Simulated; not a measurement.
# ZrMnF6: a trial structure relaxed, part 2 of 4

Where does ZrMnF6 go from the start given, KAsF6 type (R-3m, No. 166)?

DFT PBE, scalar-relativistic, plane waves, PAW. Earlier steps stand in the parts before.

## Step 3: Rough relaxation on the coarse mesh

Input file input.yaml:

```yaml
crystal:
  lattice:
    - [3.8946463936, 2.2485751438, 2.5551145775]
    - [-3.8946463936, 2.2485751438, 2.5551145775]
    - [0.0, -4.4971502874, 2.5551145775]
  atoms:
    - { symbol: Zr, position: [0.5, 0.5, 0.5], spin: 1.3 }
    - { symbol: Mn, position: [0.0, 0.0, 0.0], spin: 3.22 }
    - { symbol: F, position: [0.265, 0.265, 0.926] }
    - { symbol: F, position: [0.926, 0.265, 0.265] }
    - { symbol: F, position: [0.265, 0.926, 0.265] }
    - { symbol: F, position: [0.074, 0.735, 0.735] }
    - { symbol: F, position: [0.735, 0.735, 0.074] }
    - { symbol: F, position: [0.735, 0.074, 0.735] }
basis:
  ecutwfc: 420
kpoints:
  mp_grid: { grid: [3, 3, 3] }
hamiltonian:
  xc: pbe
scf:
  occupations: { method: gaussian, width: 0.1 }
  lower_state_search: "off"
output:
  forces: true
  stress: true
  eigenvalues: true
  populations: true
magnetization:
  spin_polarized: true
relax:
  adjacent_minimum: "off"
  f_tol: 0.04
  max_steps: 70
  cell: { stress_tol: 0.4 }
```

Launch:

```
> dft run input.yaml --threads 1 --pin off --max-ram 2560MiB --backend cpu --events-out ev --progress --plain --runs-dir out
```

The log of the run:

```text
Warning: RAYON_NUM_THREADS=1 ignored (pool sized by the plan → 1); use --threads N
Engine: dft, x86_64-unknown-linux-gnu
Pseudopotentials: kind: paw
Pseudopotential: Zr, paw, valence charge 12, recommended cutoff 420 eV (normal), Zr.paw
Pseudopotential: Mn, paw, valence charge 15, recommended cutoff 420 eV (normal), Mn.paw
Pseudopotential: F, paw, valence charge 7, recommended cutoff 420 eV (normal), F.paw
Functional definition: PBE
  parameter kappa = 0.804
  parameter beta = 0.06672455060314922
  exchange = pbe_x(kappa = kappa, mu = beta*pi^2/3)
  correlation = pbe_c(beta = beta)
Crystal: 8 atoms, lattice volume = 134.257 Å³
Basis set: ecut = 420 eV, 2637 PW (Γ), exchange–correlation on 72×72×72 points (8 copies of the dense FFT grid, shifted against one another)
Bands: 45, of which v1, the nominal top of the filled ones, is band 35 counted from 1 (34 counted from 0)
Symmetry: 12 space group operations
Space group: R-3m (ITA 166), of the structure as read, at distance tolerance 5.1e-5 Å
Magnetic group: BNS 166.97 (UNI 1327), of the structure as read, at distance tolerance 5.1e-5 Å
k-points: 6 of 27
Non-local potential: Zr, projectors of the file, l = 0: 3, l = 1: 2, l = 2: 2, l = 3: 2
Non-local potential: Mn, projectors of the file, l = 0: 3, l = 1: 2, l = 2: 3, l = 3: 1
Non-local potential: F, projectors of the file, l = 0: 2, l = 1: 2, l = 2: 1
PAW form: soft (Blöchl's): semilocal exchange-correlation on the pseudo side does not see the compensation charge
PAW one-centre angular grid: Zr, 590 points (default); XC on 64 Gauss nodes
PAW one-centre angular grid: Mn, 590 points (default); XC on 64 Gauss nodes
PAW one-centre angular grid: F, 110 points (default); XC on 64 Gauss nodes
Initial density: superposition of atomic densities (chi_scale 0.1, normalization cell, long waves kept (reshape's long-wave potential 0.06 eV rms))
Starting moments: Σ|m| = 4.52 μB on 2 of 8 sites
Initial wavefunctions: pseudopotential atomic-orbital guess
Functional: x = pbe(κ = 0.804, μ = 0.2195149727645171), c = pbe(β = 0.06672455060314922)
SCF iter   1: F=—  HF=-12957.504261 eV  |F-HF|=—  |Δ(HF+E_count)|=         —  Δρ=3.03e-1 (↑1.51e-1 ↓3.03e-1)  dr2=2.87e2  dr2_m=9.03e0  M=1.679 μB ∫|m|=1.967 μB  β_m=0.30  ethr=3.10e-3  ⟨swp⟩=5.8  Hψ=2022  notcnv=0
preconditioner: auto → Kerker (q_TF=auto, 2.442 Å⁻¹)  [metal: Δε(μ)=0.045 eV  Ē_g=9.139 eV  σ=0.100 eV  W_gap=0.25  n_scr=24 (ndim 8)  ℏωp=23.3 eV  f_vac=0.081  D(μ)=14.76/eV (n_scr^D=206)]
spin=Collinear: Kerker preconditioning applied to the charge; magnetization (m = ρ↑ − ρ↓) channel mixes plain (no charge-response kernel on spin).
SCF iter   2: F=—  HF=-12947.859041 eV  |F-HF|=—  |Δ(HF+E_count)|=    9.65e0  Δρ=2.60e-1 (↑2.60e-1 ↓1.03e-1)  dr2=2.14e2  dr2_m=9.09e0  M=4.998 μB ∫|m|=5.045 μB  β_m=0.30  ethr=3.10e-3  ⟨swp⟩=4.8  Hψ=1621  notcnv=0  defer=32
preconditioner: auto → Resta (q_TF=auto, 2.442 Å⁻¹)  ε∞=4.8  [insulator: Δε(μ)=0.422 eV  Ē_g=12.014 eV  σ=0.100 eV  W_gap=1.00  n_scr=24 (ndim 8)  ℏωp=23.3 eV  f_vac=0.060  D(μ)=0.07/eV (n_scr^D=0)  ε∞_Penn≈4.8]
spin=Collinear: Resta preconditioning applied to the charge; magnetization (m = ρ↑ − ρ↓) channel mixes plain (no charge-response kernel on spin).
SCF iter   3: F=—  HF=-12934.104322 eV  |F-HF|=—  |Δ(HF+E_count)|=    1.38e1  Δρ=6.67e-2 (↑6.27e-2 ↓6.67e-2)  dr2=3.20e1  dr2_m=1.61e0  M=1.000 μB ∫|m|=1.268 μB  β_m=0.30  ethr=3.10e-3  ⟨swp⟩=3.8  Hψ=1331  notcnv=0  defer=24
SCF iter   4: F=—  HF=-12931.834294 eV  |F-HF|=—  |Δ(HF+E_count)|=    2.27e0  Δρ=4.00e-2 (↑4.00e-2 ↓2.32e-2)  dr2=8.06e0  dr2_m=4.39e-1  M=2.302 μB ∫|m|=2.437 μB  β_m=0.30  ethr=3.10e-3  ⟨swp⟩=2.0  Hψ=744  notcnv=0  defer=24
SCF iter   5: F=—  HF=-12933.932042 eV  |F-HF|=—  |Δ(HF+E_count)|=    2.10e0  Δρ=1.50e-1 (↑1.50e-1 ↓7.65e-2)  dr2=1.07e2  dr2_m=2.69e0  M=5.000 μB ∫|m|=5.127 μB  β_m=0.30  ethr=3.10e-3  ⟨swp⟩=3.1  Hψ=1022  notcnv=0  defer=18
SCF iter   6: F=—  HF=-12935.141363 eV  |F-HF|=—  |Δ(HF+E_count)|=    1.21e0  Δρ=8.28e-2 (↑8.00e-2 ↓8.28e-2)  dr2=4.42e1  dr2_m=9.86e-1  M=1.000 μB ∫|m|=1.268 μB  β_m=0.30  ethr=3.10e-3  ⟨swp⟩=3.5  Hψ=1198  notcnv=0  defer=19
SCF iter   7: F=—  HF=-12931.723951 eV  |F-HF|=—  |Δ(HF+E_count)|=    3.42e0  Δρ=7.71e-2 (↑3.70e-2 ↓7.71e-2)  dr2=4.37e0  dr2_m=3.80e0  M=4.992 μB ∫|m|=5.053 μB  β_m=1.00  ethr=3.10e-3  ⟨swp⟩=3.0  Hψ=1142  notcnv=0  defer=24
SCF iter   8: F=—  HF=-12931.991335 eV  |F-HF|=—  |Δ(HF+E_count)|=   2.67e-1  Δρ=2.81e-2 (↑2.61e-2 ↓2.81e-2)  dr2=4.83e0  dr2_m=5.77e-2  M=5.000 μB ∫|m|=5.149 μB  β_m=1.00  ethr=3.10e-3  ⟨swp⟩=2.0  Hψ=921  notcnv=0  defer=18
SCF iter   9: F=—  HF=-12932.114073 eV  |F-HF|=—  |Δ(HF+E_count)|=   1.23e-1  Δρ=1.68e-2 (↑1.13e-2 ↓1.68e-2)  dr2=1.25e0  dr2_m=5.34e-2  M=5.000 μB ∫|m|=5.164 μB  β_m=0.30  ethr=3.10e-3  ⟨swp⟩=2.0  Hψ=660  notcnv=0  defer=18
Mixer restart at iter 9: flushing history
spin-set hold released at iteration 9 (site moments contracting): the magnetisation degrees of freedom join the quasi-Newton model from the next iteration; the mixer history was flushed
SCF iter  10: F=—  HF=-12932.625551 eV  |F-HF|=—  |Δ(HF+E_count)|=   5.11e-1  Δρ=6.97e-2 (↑6.97e-2 ↓1.22e-2)  dr2=1.14e1  dr2_m=1.27e0  M=4.506 μB ∫|m|=4.524 μB  β_m=0.15  ethr=1.82e-3  ⟨swp⟩=2.0  Hψ=711  notcnv=0  defer=20  recentre
SCF iter  11: F=—  HF=-12932.347752 eV  |F-HF|=—  |Δ(HF+E_count)|=   2.78e-1  Δρ=1.62e-2 (↑1.18e-2 ↓1.62e-2)  dr2=1.36e0  dr2_m=3.69e-2  M=5.000 μB ∫|m|=5.182 μB  β_m=0.02  ethr=1.82e-3  ⟨swp⟩=2.0  Hψ=720  notcnv=0  defer=22
SCF iter  12: F=—  HF=-12932.378291 eV  |F-HF|=—  |Δ(HF+E_count)|=   3.05e-2  Δρ=1.35e-2 (↑7.61e-3 ↓1.35e-2)  dr2=4.52e-1  dr2_m=7.07e-2  M=5.000 μB ∫|m|=5.162 μB  β_m=0.21  ethr=1.82e-3  ⟨swp⟩=2.0  Hψ=645  notcnv=0  defer=19
SCF iter  13: F=—  HF=-12932.642849 eV  |F-HF|=—  |Δ(HF+E_count)|=   2.65e-1  Δρ=9.27e-3 (↑8.27e-3 ↓9.27e-3)  dr2=3.06e-2  dr2_m=8.14e-2  M=5.000 μB ∫|m|=5.152 μB  β_m=0.76  ethr=6.55e-4  ⟨swp⟩=2.0  Hψ=612  notcnv=0  defer=18
SCF iter  14: F=—  HF=-12932.848104 eV  |F-HF|=—  |Δ(HF+E_count)|=   2.05e-1  Δρ=2.87e-2 (↑2.87e-2 ↓6.45e-3)  dr2=2.31e0  dr2_m=1.80e-1  M=5.000 μB ∫|m|=5.086 μB  β_m=0.76  ethr=4.44e-5  ⟨swp⟩=2.0  Hψ=1058  notcnv=0  defer=20
SCF iter  15: F=—  HF=-12932.766575 eV  |F-HF|=—  |Δ(HF+E_count)|=   8.15e-2  Δρ=9.53e-3 (↑9.53e-3 ↓6.01e-3)  dr2=3.64e-2  dr2_m=6.51e-2  M=5.000 μB ∫|m|=5.249 μB  β_m=0.60  ethr=4.44e-5  ⟨swp⟩=2.0  Hψ=1062  notcnv=0  defer=21
SCF iter  16: F=—  HF=-12932.774872 eV  |F-HF|=—  |Δ(HF+E_count)|=   8.30e-3  Δρ=5.12e-3 (↑5.12e-3 ↓2.78e-3)  dr2=1.04e-2  dr2_m=1.56e-2  M=5.000 μB ∫|m|=5.226 μB  β_m=0.80  ethr=4.44e-5  ⟨swp⟩=1.5  Hψ=583  notcnv=0  defer=21
SCF iter  17: F=—  HF=-12932.788691 eV  |F-HF|=—  |Δ(HF+E_count)|=   1.38e-2  Δρ=5.41e-3 (↑5.41e-3 ↓1.18e-3)  dr2=3.23e-2  dr2_m=1.05e-2  M=5.000 μB ∫|m|=5.229 μB  β_m=0.53  ethr=1.51e-5  ⟨swp⟩=2.0  Hψ=778  notcnv=0  defer=21
SCF iter  18: F=—  HF=-12932.812017 eV  |F-HF|=—  |Δ(HF+E_count)|=   2.33e-2  Δρ=9.60e-3 (↑9.60e-3 ↓4.37e-4)  dr2=2.02e-1  dr2_m=2.89e-2  M=5.000 μB ∫|m|=5.256 μB  β_m=0.65  ethr=1.51e-5  ⟨swp⟩=2.0  Hψ=1022  notcnv=0  defer=21  recentre
SCF iter  19: F=—  HF=-12932.805119 eV  |F-HF|=—  |Δ(HF+E_count)|=   6.90e-3  Δρ=4.91e-3 (↑4.91e-3 ↓2.39e-4)  dr2=5.40e-2  dr2_m=7.55e-3  M=5.000 μB ∫|m|=5.230 μB  β_m=0.81  ethr=1.51e-5  ⟨swp⟩=1.7  Hψ=617  notcnv=0  defer=22
SCF iter  20: F=—  HF=-12932.802708 eV  |F-HF|=—  |Δ(HF+E_count)|=   2.41e-3  Δρ=9.93e-4 (↑9.93e-4 ↓1.64e-4)  dr2=1.92e-3  dr2_m=2.77e-4  M=5.000 μB ∫|m|=5.213 μB  β_m=0.85  ethr=1.51e-5  ⟨swp⟩=1.5  Hψ=520  notcnv=0  defer=22
SCF iter  21: F=—  HF=-12932.802657 eV  |F-HF|=—  |Δ(HF+E_count)|=   5.14e-5  Δρ=1.31e-3 (↑1.31e-3 ↓1.09e-4)  dr2=3.41e-3  dr2_m=4.66e-4  M=5.000 μB ∫|m|=5.205 μB  β_m=0.73  ethr=2.78e-6  ⟨swp⟩=2.0  Hψ=819  notcnv=0  defer=21
SCF iter  22: F=—  HF=-12932.803171 eV  |F-HF|=—  |Δ(HF+E_count)|=   5.14e-4  Δρ=4.34e-4 (↑4.34e-4 ↓3.17e-5)  dr2=4.14e-4  dr2_m=5.20e-5  M=5.000 μB ∫|m|=5.209 μB  β_m=0.86  ethr=2.78e-6  ⟨swp⟩=2.0  Hψ=769  notcnv=0  defer=21
SCF iter  23: F=—  HF=-12932.803185 eV  |F-HF|=—  |Δ(HF+E_count)|=   1.46e-5  Δρ=4.10e-5 (↑4.10e-5 ↓6.81e-6)  dr2=3.62e-6  dr2_m=5.40e-7  M=5.000 μB ∫|m|=5.211 μB  β_m=0.93  ethr=6.00e-7  ⟨swp⟩=2.0  Hψ=628  notcnv=0  defer=21
SCF iter  24: F=—  HF=-12932.803192 eV  |F-HF|=—  |Δ(HF+E_count)|=   7.19e-6  Δρ=4.37e-5 (↑4.37e-5 ↓4.68e-6)  dr2=4.35e-6  dr2_m=4.94e-7  M=5.000 μB ∫|m|=5.211 μB  β_m=0.93  ethr=5.24e-9  ⟨swp⟩=2.0  Hψ=747  notcnv=0  defer=21
SCF iter  25: F=—  HF=-12932.803192 eV  |F-HF|=—  |Δ(HF+E_count)|=   1.62e-7  Δρ=1.08e-5 (↑1.08e-5 ↓2.71e-6)  dr2=2.29e-7  dr2_m=2.79e-8  M=5.000 μB ∫|m|=5.211 μB  β_m=0.75  ethr=5.24e-9  ⟨swp⟩=1.1  Hψ=512  notcnv=0  defer=21
iter 26 did not close the SCF: its close was put off until two iterations running show no level that it waits for move by more than its bar (scf_convergence_deferred on its scf_iter line)
SCF iter  26: F=-12932.803192 eV  HF=-12932.803192 eV  |F-HF|=6.08e-9  |Δ(HF+E_count)|=   5.50e-9  Δρ=2.22e-6 (↑2.22e-6 ↓4.27e-7)  dr2=8.72e-9  dr2_m=1.46e-9  M=5.000 μB ∫|m|=5.211 μB  β_m=0.83  ethr=1.45e-10  ⟨swp⟩=9.5  Hψ=1840  notcnv=0
iter 27 did not close the SCF: its close was put off until two iterations running show no level that it waits for move by more than its bar (scf_convergence_deferred on its scf_iter line)
SCF iter  27: F=-12932.803192 eV  HF=-12932.803192 eV  |F-HF|=1.32e-9  |Δ(HF+E_count)|=  9.68e-10  Δρ=8.22e-7 (↑8.22e-7 ↓2.09e-7)  dr2=1.54e-9  dr2_m=1.52e-10  M=5.000 μB ∫|m|=5.211 μB  β_m=0.85  ethr=1.26e-11  ⟨swp⟩=2.0  Hψ=1256  notcnv=0
SCF iter  28: F=-12932.803192 eV  HF=-12932.803192 eV  |F-HF|=1.46e-11  |Δ(HF+E_count)|=  1.09e-11  Δρ=1.02e-7 (↑1.02e-7 ↓2.48e-8)  dr2=2.16e-11  dr2_m=3.06e-12  M=5.000 μB ∫|m|=5.211 μB  ethr=2.23e-12  ⟨swp⟩=1.0  Hψ=1102  notcnv=0
SCF 1 converged in 28 iterations: F = -12932.803192 eV  dr2 = 2.16e-11
relax step   1: F+E_penalty+E_count = -12932.80319227 eV  Δ(F+E_penalty+E_count) = +0.000e0 eV  max|allowed force component| = 1.725e-1 eV/Å  Δτ_max = 0.0000 Å  P = -12.362 GPa  Ω = 134.257 Å³  (28 SCF iters, dr2 threshold 1.00e-7 eV, accepted)
[... from here on, the SCF cycles and remarks between the steps are left out ...]
relax step   2: F+E_penalty+E_count = -12934.44991766 eV  Δ(F+E_penalty+E_count) = -1.647e0 eV  max|allowed force component| = 7.304e-1 eV/Å  Δτ_max = 0.0808 Å  P = -9.833 GPa  Ω = 115.761 Å³  energy of the carried Pulay correction = +7.109e-2 eV  (14 SCF iters, dr2 threshold 8.00e-7 eV, accepted)
relax step   3: F+E_penalty+E_count = -12935.96222151 eV  Δ(F+E_penalty+E_count) = -1.512e0 eV  max|allowed force component| = 1.002e0 eV/Å  Δτ_max = 0.0992 Å  P = -5.359 GPa  Ω = 100.449 Å³  energy of the carried Pulay correction = +1.385e-1 eV  (14 SCF iters, dr2 threshold 8.00e-7 eV, accepted)
relax step   4: F+E_penalty+E_count = -12936.83073679 eV  Δ(F+E_penalty+E_count) = -8.685e-1 eV  max|allowed force component| = 7.847e-1 eV/Å  Δτ_max = 0.1026 Å  P = +5.673 GPa  Ω = 88.050 Å³  energy of the carried Pulay correction = +1.998e-1 eV  (12 SCF iters, dr2 threshold 8.00e-7 eV, accepted)
relax step   5: F+E_penalty+E_count = -12937.02251331 eV  Δ(F+E_penalty+E_count) = -1.918e-1 eV  max|allowed force component| = 6.999e-1 eV/Å  Δτ_max = 0.0183 Å  P = +6.639 GPa  Ω = 87.668 Å³  energy of the carried Pulay correction = +2.018e-1 eV  (11 SCF iters, dr2 threshold 8.00e-7 eV, accepted)
relax step   6: F+E_penalty+E_count = -12937.26580481 eV  Δ(F+E_penalty+E_count) = -2.433e-1 eV  max|allowed force component| = 1.820e-2 eV/Å  Δτ_max = 0.0704 Å  P = +1.088 GPa  Ω = 91.319 Å³  energy of the carried Pulay correction = +1.830e-1 eV  (10 SCF iters, dr2 threshold 8.00e-7 eV, accepted)
relax step   7: F+E_penalty+E_count = -12937.26444712 eV  Δ(F+E_penalty+E_count) = +1.358e-3 eV  max|allowed force component| = 7.265e-2 eV/Å  Δτ_max = 0.0016 Å  P = -0.246 GPa  Ω = 92.456 Å³  energy of the carried Pulay correction = +1.772e-1 eV  (6 SCF iters, dr2 threshold 8.00e-7 eV, accepted)
relax step   8: F+E_penalty+E_count = -12937.26598760 eV  Δ(F+E_penalty+E_count) = -1.540e-3 eV  max|allowed force component| = 3.109e-3 eV/Å  Δτ_max = 0.0099 Å  P = +0.058 GPa  Ω = 92.486 Å³  energy of the carried Pulay correction = +1.771e-1 eV  (6 SCF iters, dr2 threshold 3.30e-7 eV, accepted)
relax step   9: F+E_penalty+E_count = -12937.23552273 eV  Δ(F+E_penalty+E_count) = +3.046e-2 eV  max|allowed force component| = 2.807e-3 eV/Å  Δτ_max = 0.0000 Å  P = -0.695 GPa  Ω = 92.486 Å³  stress off target by 7.36e-1 GPa  SCF on the basis re-selected at this cell (its energy is not comparable with the rows above)  (7 SCF iters)
relax step  10: F+E_penalty+E_count = -12937.23971547 eV  Δ(F+E_penalty+E_count) = -4.193e-3 eV  max|allowed force component| = 5.100e-3 eV/Å  Δτ_max = 0.0032 Å  P = +0.074 GPa  Ω = 91.855 Å³  energy of the carried Pulay correction = +2.922e-3 eV  (6 SCF iters, dr2 threshold 8.00e-7 eV, accepted)
relax step  11: F+E_penalty+E_count = -12937.23679756 eV  Δ(F+E_penalty+E_count) = +2.918e-3 eV  max|allowed force component| = 5.045e-3 eV/Å  Δτ_max = 0.0000 Å  P = +0.012 GPa  Ω = 91.855 Å³  stress off target by 4.50e-2 GPa  SCF on the basis re-selected at this cell (its energy is not comparable with the rows above)  (5 SCF iters)
basis re-selected at this cell: Δ(F+E_penalty+E_count) = +2.918e-3 eV, ΔP = -0.062 GPa vs the last step (what re-selecting the basis moved, of the pressure what is left beyond the Pulay correction that the steps carried, after the strain that the cell walked since its last selection, with what the two solves' SCF thresholds leave and, on support functions, any second-order correction that the steps lacked; it is no measure of the basis error at this ecutwfc). This SCF's stress stands 4.50e-2 GPa from its target on what of the cell is left free (relax.cell.stress_tol is 4.00e-1 GPa) and its largest allowed force component is 5.04e-3 eV/Å (relax.f_tol is 4.00e-2 eV/Å): within both
SCF converged after 5 iterations
Magnetization: 5.0000 μB (37.0000 up, 32.0000 down)
Absolute magnetization: 5.0161 μB (∫|ρ↑−ρ↓|, with the PAW one-centre terms)
Spin contamination: 0.0097 ħ² per cell (⟨S²⟩ above its minimum at these occupations)
Per-site moments (μB) at R_I (Å): [(0.16120463226660176, 0.9262901328552369), (3.94114744700612, 0.8415916887204469), (0.029511149012737325, 0.8415916887204469), (0.029511149012737284, 0.8415916887204471), (0.029511149012737173, 0.8415916887204471), (0.02951114901273749, 0.8415916887204474), (0.029511149012737315, 0.8415916887204472), (0.029511149012737194, 0.8415916887204474)]
Free energy (F): -12937.236798 eV
Harris-Foulkes:  -12937.236798 eV  (|F-HF|=2.90e-9)
Internal energy: -12937.236793 eV  (E = F + TS)
E sigma→0 (E₀):  -12937.236795 eV
Entropy (-TS):   -0.000005 eV (-0.001 meV/atom)
Fermi energy:    9.039164 eV
--- Per-component energies (eV) ---
  E_band       = -596.890063
  E_kinetic    = 1863.262854
  E_local      = -6139.884628  (includes V_loc(G=0)·N_el)
  E_nonlocal   = 771.605915
  E_hartree    = 2317.483212
  E_xc         = -749.186051
  E_vxc        = -943.411849  (∫ρ·V_xc dr)
  E_paw        = -5462.660003  (= ΣΔE_a)
  E_vpaw       = -783.438303  (= ΣTr[D̂ρ^β])
  E_aug_tail   = 0.012462  (compensation charges beyond the density's cutoff)
  E_ewald      = -5537.870554
  E_smearing   = -0.000005  (= −TS)
  E_closure    = -0.000000  (closes the sum)
  Σ components = -12937.236798   (vs F -12937.236798, Δ=0.00e0)
--- Forces (eV/Å), atoms counted from 1 ---
  atom   1  Zr     0.00000000     0.00000000     0.00000000
  atom   2  Mn     0.00000000     0.00000000    -0.00000000
  atom   3  F     -0.00000000     0.00202184     0.00504482
  atom   4  F     -0.00175096    -0.00101092     0.00504482
  atom   5  F      0.00175096    -0.00101092     0.00504482
  atom   6  F      0.00175096     0.00101092    -0.00504482
  atom   7  F     -0.00000000    -0.00202184    -0.00504482
  atom   8  F     -0.00175096     0.00101092    -0.00504482
  max |Σ_I F_I| component: 2.17e-18 eV/Å
--- Stress (GPa, compression-positive) ---
        0.040797      -0.000000       0.000000
       -0.000000       0.040797      -0.000000
       -0.000000      -0.000000      -0.044985
  P = ⅓ Tr σ = 0.0122 GPa (0.122 kbar)
--- Band table (eV; the first three rows and the last of 12) ---
  k-point 0 ↑: bands = ["-72.2748", "-43.2830", "-41.0386", "-41.0386", "-41.0368", "-21.3055", "-21.1243", "-21.1243", "-15.8422", "-14.6973", "-14.6973", "-14.5635", "-14.5635", "-14.2800", "0.6823", "1.5880", "1.5880", "2.8825", "2.8825", "2.9060", "2.9321", "3.0463", "3.0463", "3.0738", "3.1516", "3.1516", "4.3336", "4.3336", "4.5247", "5.5282", "5.5282", "6.4303", "6.9978", "7.2478", "7.2478", "8.2336", "8.2336", "10.1179", "10.1491", "10.1491", "11.8025", "11.8025", "12.7291", "17.0161", "18.0288"]
[... 3 lines left out ...]
--- Relaxed structure (9 steps of the walk, 9 accepted, 2 SCFs on fresh bases) ---
  F+E_penalty+E_count = -12937.23679756 eV   max|allowed force component| = 5.045e-3 eV/Å   (the final SCF, on the basis selected at the relaxed cell)
  cell:  # Å, volume = 91.8547 Å³
    - [3.259232738709017, 1.881718899077857, 2.4962042087306804]
    - [-3.259232738709017, 1.881718899077857, 2.4962042087306804]
    - [2.101252175857252e-34, -3.76343779805802, 2.4962042088043255]
  atoms:
    - { symbol: Zr, position: [0.5, 0.5, 0.49999999999999994] }
    - { symbol: Mn, position: [-6.755446764691559e-19, -6.755446764691559e-19, -4.947298098708569e-19] }
    - { symbol: F, position: [0.3163193320624719, 0.3163193320624719, 0.9122516611579947] }
    - { symbol: F, position: [0.9122516611579949, 0.31631933206247204, 0.3163193320624721] }
    - { symbol: F, position: [0.31631933206247204, 0.9122516611579949, 0.3163193320624721] }
    - { symbol: F, position: [0.08774833884200506, 0.6836806679375279, 0.6836806679375277] }
    - { symbol: F, position: [0.6836806679375278, 0.6836806679375278, 0.08774833884200517] }
    - { symbol: F, position: [0.6836806679375279, 0.08774833884200506, 0.6836806679375277] }
--- Löwdin populations: 8 sites ---
  site symbol       q [e]    m [muB]
     0     Zr     10.1359     0.2915
     1     Mn     13.5640     4.4596
     2      F      7.5118     0.0365
     3      F      7.5118     0.0365
     4      F      7.5118     0.0365
     5      F      7.5118     0.0365
     6      F      7.5118     0.0365
     7      F      7.5118     0.0365
  spilling = 0.003319 (of n_electrons = 69.000000)
```

Wall time 56 s (1 thread of Intel Xeon Platinum 8259CL at 2.50GHz (Skylake/Cascade Lake), shared host); peak memory 0.5 GiB.

Step by step:

| step | energy from step 1 (eV/cell) | largest force component (eV/Å) | pressure (GPa) | volume (Å³) |
| --- | --- | --- | --- | --- |
| 1 | 0.0000 | 0.1725 | -12.36 | 134.26 |
| 2 | -1.6467 | 0.7304 | -9.83 | 115.76 |
| 3 | -3.1590 | 1.0016 | -5.36 | 100.45 |
| 4 | -4.0275 | 0.7847 | 5.67 | 88.05 |
| 5 | -4.2193 | 0.6999 | 6.64 | 87.67 |
| 6 | -4.4626 | 0.0182 | 1.09 | 91.32 |
| 7 | -4.4613 | 0.0726 | -0.25 | 92.46 |
| 8 | -4.4628 | 0.0031 | 0.06 | 92.49 |
| 9 | -4.4323 | 0.0028 | -0.69 | 92.49 |
| 10 | -4.4365 | 0.0051 | 0.07 | 91.85 |
| 11 | -4.4336 | 0.0050 | 0.01 | 91.85 |

Step 1 is the start. Steps 9, 11 each repeat the geometry before them on a plane-wave basis chosen anew, so the energy can jump there without any move.

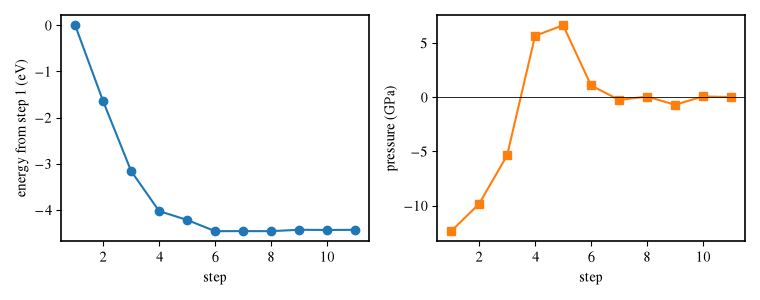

Energy and pressure along the relaxation.

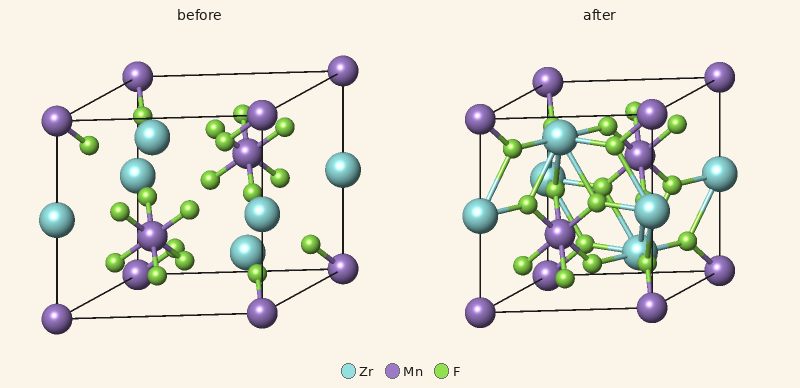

Before and after, at one scale.

Lengths and angles in the start's conventional setting:

|  | before | after | change |
| --- | --- | --- | --- |
| a (Å) | 7.789 | 6.518 | -16.3 % |
| b (Å) | 7.789 | 6.518 | -16.3 % |
| c (Å) | 7.665 | 7.489 | -2.3 % |
| volume (Å³/atom) | 16.78 | 11.48 | -31.6 % |
| shortest distance (Å) | 1.919 | 2.040 | +6.3 % |
| space group (0.01 Å) | R-3m | R-3m | same |

The run keeps the 12 symmetry operations of the start, so it could not have lowered the symmetry.

Site by site:

```tsv
atom	moment in the atom's sphere (μB)	Löwdin electrons
Zr1	0.16	10.14
Mn2	3.94	13.56
F3	0.03	7.51
F4	0.03	7.51
F5	0.03	7.51
F6	0.03	7.51
F7	0.03	7.51
F8	0.03	7.51
```

The Löwdin counts miss 0.23 of the 69 electrons, which the atomic orbitals do not span, so they are no charges.

[end of part 2 of 4]
